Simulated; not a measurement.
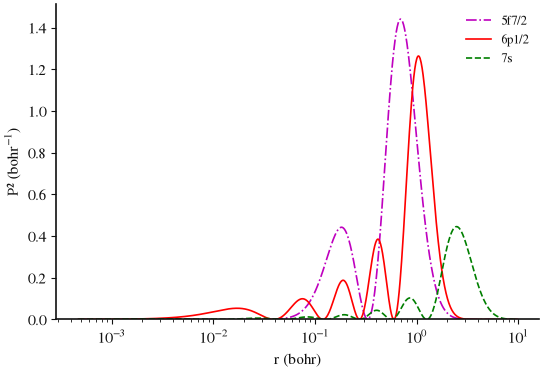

The radial probability densities P² (large components) of 7s, 6p1/2 and 5f7/2. 5f7/2: outer maximum at 0.695 bohr, ⟨r⟩ = 0.845 bohr, 1 node, eigenvalue −31.9 eV; 6p1/2: outer maximum at 1.04 bohr, ⟨r⟩ = 1.15 bohr, 4 nodes, eigenvalue −63.8 eV; 7s: outer maximum at 2.47 bohr, ⟨r⟩ = 2.97 bohr, 6 nodes, eigenvalue −6.29 eV.

# Atomic calculation, with input and output: Bh

A free Bh atom in the configuration [Rn] 5f14 6d5 7s2 (6d3/2: 4, 6d5/2: 1). Computed at this level: Dirac Kohn-Sham, exchange-only PBE, spin-unpolarised, spherical densities, finite nucleus (the in-house radial solver).

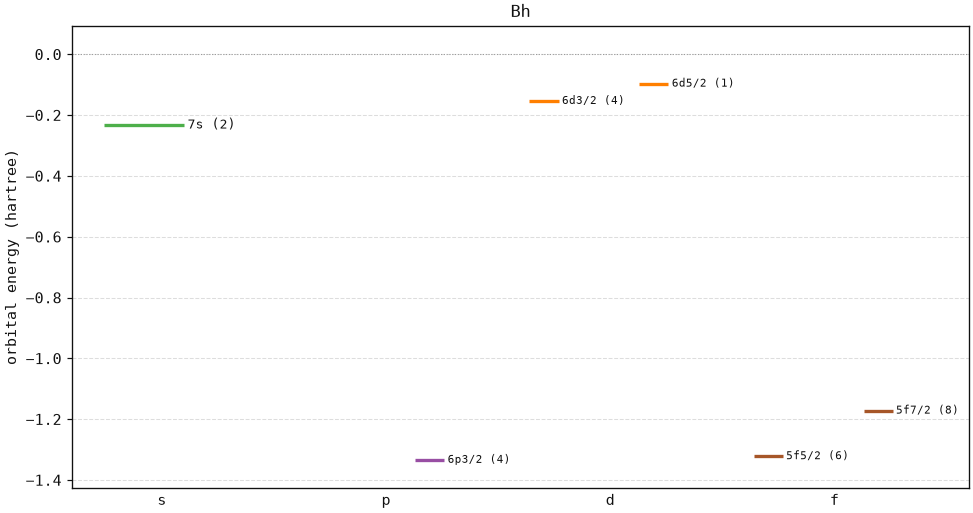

The outer levels are drawn (occupations in brackets, the lower j at the left of each column). The highest occupied level is 6d5/2 at −0.0962 hartree. The highest 5 occupied levels, from the top down, are 6d5/2 (−0.0962 hartree), 6d3/2 (−0.153 hartree), 7s (−0.231 hartree), 5f7/2 (−1.17 hartree), 5f5/2 (−1.32 hartree). Spin-orbit splittings: 6d 0.0570 hartree, 5f 0.150 hartree.

These pictures come from the run below.

Input file:
```
Z 107
configuration [Rn] 5f14 6d5 7s2
relativity Dirac
functional pbe,
spin unpolarised
j_filling energy
nucleus finite rms 5.9733 fm
c 137.035999084
```

Energies in input and log are in hartree, lengths in bohr (the nuclear radius in fm).

Log:
```
1s1/2   1   2.0000       -6219.69622781
2s1/2   1   2.0000       -1235.94197499
2p1/2   1   2.0000       -1201.39871265
2p3/2   1   4.0000        -893.04845628
3s1/2   1   2.0000        -326.50480657
3p1/2   1   2.0000        -309.89314012
3p3/2   1   4.0000        -236.13111917
3d3/2   1   4.0000        -210.07787823
3d5/2   1   6.0000        -196.76245917
4s1/2   1   2.0000         -90.49302822
4p1/2   1   2.0000         -82.51014461
4p3/2   1   4.0000         -61.89189817
4d3/2   1   4.0000         -49.40379124
4d5/2   1   6.0000         -45.91745572
4f5/2   1   6.0000         -29.48170003
4f7/2   1   8.0000         -28.47670839
5s1/2   1   2.0000         -22.10697914
5p1/2   1   2.0000         -18.64545312
5p3/2   1   4.0000         -12.97576485
5d3/2   1   4.0000          -7.92487282
5d5/2   1   6.0000          -7.10372558
5f5/2   1   6.0000          -1.32135172
5f7/2   1   8.0000          -1.17148783
6s1/2   1   2.0000          -3.48481580
6p1/2   1   2.0000          -2.34400811
6p3/2   1   4.0000          -1.33354876
6d3/2   1   4.0000          -0.15316557
6d5/2   1   1.0000          -0.09621017
7s1/2   1   2.0000          -0.23116927
Etot -41785.8485828073
Ekin 56862.4029438197
Encl -113157.40797078636
Eh 15142.887457197616
Exc -633.7310130382675
err 2.0667015067958973e-08
it 15
```

Orbitals:

```tsv
orbital	occupation	energy (eV)	⟨r⟩ (bohr)	outer maximum (bohr)
1s	2	−169246.6	0.01070	0.00595
2s	2	−33631.7	0.04394	0.0378
2p1/2	2	−32691.7	0.03454	0.0254
2p3/2	4	−24301.1	0.04705	0.0365
3s	2	−8884.6	0.1157	0.108
3p1/2	2	−8432.6	0.1074	0.0988
3p3/2	4	−6425.5	0.1297	0.120
3d3/2	4	−5716.5	0.1108	0.0914
3d5/2	6	−5354.2	0.1171	0.0968
4s	2	−2462.4	0.2487	0.239
4p1/2	2	−2245.2	0.2446	0.234
4p3/2	4	−1684.2	0.2860	0.274
4d3/2	4	−1344.3	0.2780	0.260
4d5/2	6	−1249.5	0.2894	0.271
4f5/2	6	−802.238	0.2696	0.223
4f7/2	8	−774.891	0.2749	0.227
5s	2	−601.562	0.4973	0.480
5p1/2	2	−507.369	0.5079	0.487
5p3/2	4	−353.089	0.5920	0.564
5d3/2	4	−215.647	0.6345	0.588
5d5/2	6	−193.302	0.6614	0.611
6s	2	−94.827	1.057	0.979
6p1/2	2	−63.784	1.149	1.04
6p3/2	4	−36.288	1.409	1.25
5f5/2	6	−35.956	0.8228	0.681
5f7/2	8	−31.878	0.8453	0.695
7s	2	−6.290	2.967	2.47
6d3/2	4	−4.168	2.157	1.62
6d5/2	1	−2.618	2.423	1.74
```

Key numbers:

- outcome: converged
- total energy: −41785.8486 hartree
- kinetic energy: 56862.4029 hartree
- electron–nucleus energy: −113157.4080 hartree
- Hartree energy: 15142.8875 hartree
- exchange–correlation energy: −633.731013 hartree
- radius at density 0.001 e/bohr³: 4.78 bohr
- SCF iterations: 15
- hardware: 1 CPU thread, shared host

Time and hardware: the run behind this took 0.2 s (wall time) on one thread (processor not recorded).
